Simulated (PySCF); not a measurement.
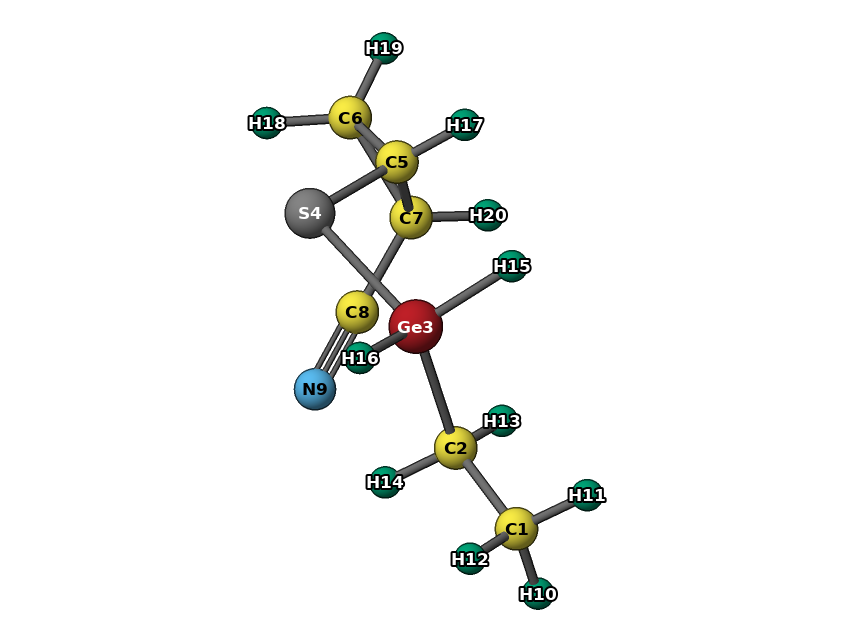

The questions are on Mulliken charges. Computed geometry: GFN2-xTB optimisation. No frequency run is at hand to confirm it as a minimum. Properties computed with PBE0/pcSseg-1, gas phase (PySCF 2.14.0).

Give the Mulliken charges atom by atom.

```tsv
atom	value (e)
C1	−0.26
C2	−0.53
Ge3	0.32
S4	−0.12
C5	−0.32
C6	−0.09
C7	−0.24
C8	0.15
N9	−0.26
H10	0.13
H11	0.11
H12	0.12
H13	0.15
H14	0.17
H15	0.00
H16	0.02
H17	0.17
H18	0.16
H19	0.15
H20	0.17
```

Mulliken values depend strongly on the basis set and can even reverse the polarity of a bond. The geometry is semi-empirical. Around Ge such bond lengths and angles can be off by a tenth of an ångström or more and by several degrees, and values that hang on the shape move with them.

Cost: the PBE0/pcSseg-1 NMR shielding run behind this (20 atoms in its input) took 1.9 min (wall time) on one thread of Arm Neoverse N1, with a peak memory of 1 GiB. The host was shared with other jobs.
